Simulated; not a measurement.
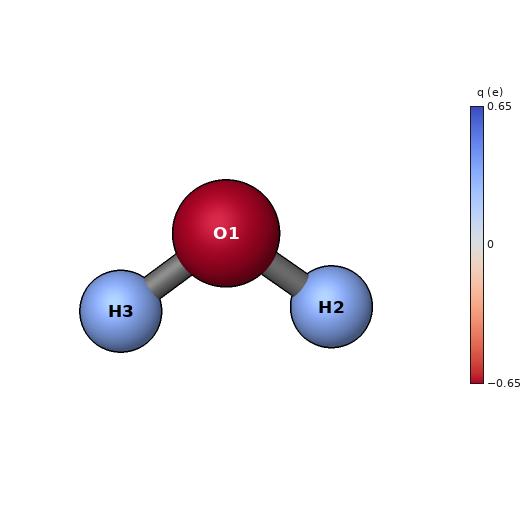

Atoms are coloured by their Mulliken charges. Computed geometry: PBE0-D4/def2-TZVP optimisation. Method: RKS PBE0-D4/def2-TZVP.

List the Mulliken charges.

```csv
atom,value (e)
O1,−0.65
H2,0.32
H3,0.32
```

Mulliken values depend strongly on the basis set and can even reverse the polarity of a bond.

Cost: a run of the PBE0-D4/def2-TZVP relaxation behind this (3 atoms in its input) needed 0.75 s (wall time) on 4 threads of Arm Neoverse V1. The host was shared with other jobs. The program was a development build.
